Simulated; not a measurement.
# C2H4AlCl (SMILES C=[CH][AlH][Cl]): what the fields show

```yaml
atoms:
  - { symbol: C, position_ang: [-0.3678, 1.3500, -0.3156] }
  - { symbol: C, position_ang: [0.4249, 0.4847, 0.3653] }
  - { symbol: Al, position_ang: [1.8648, 1.0624, 1.5541] }
  - { symbol: Cl, position_ang: [2.1341, 3.2584, 1.7318] }
  - { symbol: H, position_ang: [-1.1745, 1.0111, -0.9798] }
  - { symbol: H, position_ang: [-0.2458, 2.4377, -0.2380] }
  - { symbol: H, position_ang: [0.2456, -0.5941, 0.2404] }
  - { symbol: H, position_ang: [2.8742, 0.1585, 2.4153] }
```

Level of theory: RKS PBE/6-31G.

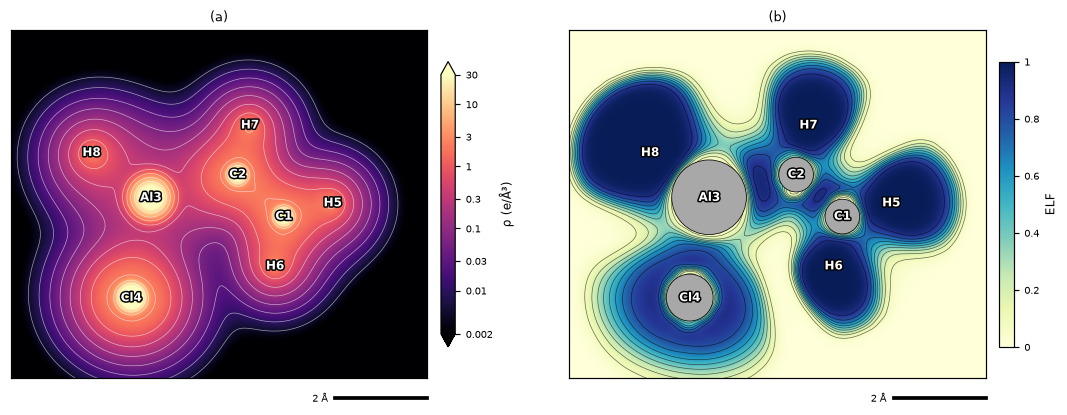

Figure 1. (a) total electron density; (b) ELF on the molecular plane. Grey discs cover the atomic cores in the ELF map.

Q: Read the bonding off the picture.

A: The section cuts through C, Al, Cl and H sites.
C–C (1.36 Å): ρ at the midpoint is about 2.1 e/Å³; the ELF peaks at about 0.90 between the atoms, as expected for localised, covalent bonding.
C–Al (1.95 Å): ρ at the midpoint is about 0.64 e/Å³; the ELF peaks at about 0.95 between the atoms: a polar covalent bond.
Al–Cl (2.22 Å): ρ is about 0.51 e/Å³ halfway; the ELF peaks at about 0.85 in the valence shell of Cl, 0.8 Å from its nucleus, and is about 0.75 at the midpoint.
C–H (1.10 Å): the density is about 1.9 e/Å³ at the midpoint; the ELF climbs to about 1 towards the hydrogen, as it does in any bond to H: an ordinary covalent bond to hydrogen.
Al–H (1.61 Å): the density is about 0.46 e/Å³ at the midpoint; the ELF climbs to about 1 towards the hydrogen.
The ELF also peaks beside Cl4, away from the bonds: lone-pair regions.

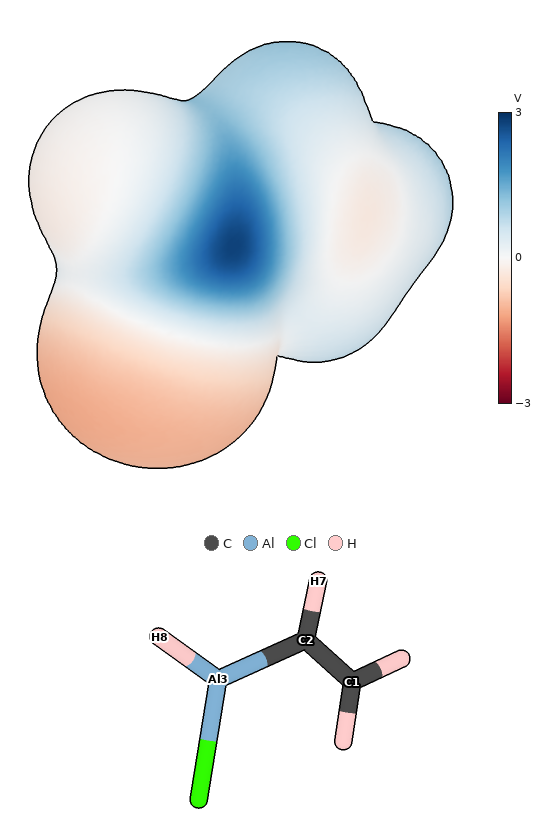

Figure 2. The electrostatic potential painted on the density surface at 0.002 e/bohr³, seen at a tilt; the colour scale runs from red (negative) to blue (positive). The bare structure is drawn below in the same view.

Q: Which sites attract a positive test charge, and which a negative one?

A: A positive charge is drawn to the negative regions and a negative charge to the positive ones. The most negative region (about −1.1 V) lies over Cl4, the most positive (about +2.7 V) over Al3.

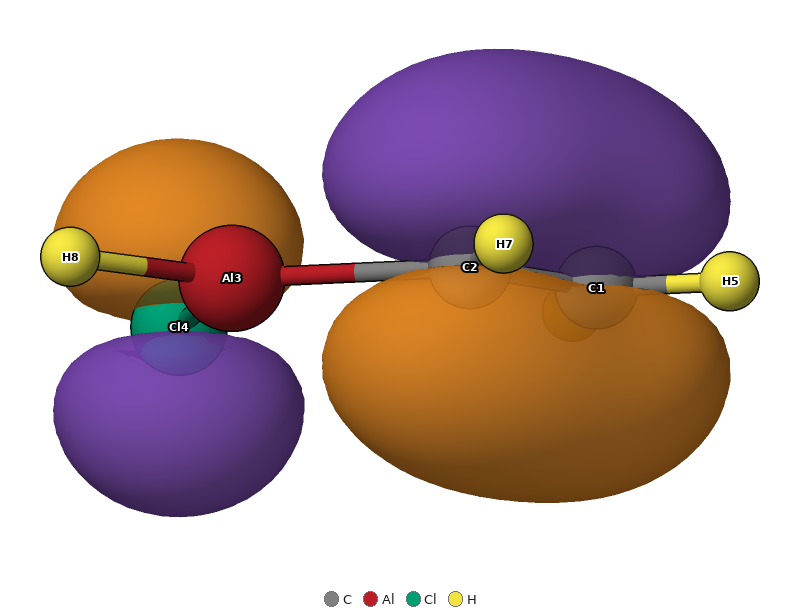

Figure 3. The HOMO−1 at ±0.08 Å⁻³ᐟ² (orange and purple are the two phases), seen from one side.

Q: What is the character of this orbital?

A: By Hirshfeld shares it lies mainly on C2 (about 35 %), C1 (about 35 %) and Cl4 (about 20 %); it changes sign across the molecular plane (π type); π-bonding across C1–C2. Its energy is −7.07 eV.

Cost: the PBE/6-31G relaxation behind this (8 atoms in its input) took 17 s of wall time on one thread of Arm Neoverse V2. Command: `dft run input.yaml --threads 1 --pin off --max-ram 2048MiB --backend cpu --events-out ev --progress --plain --runs-dir out`. The host was shared with other jobs. The program was a development build.
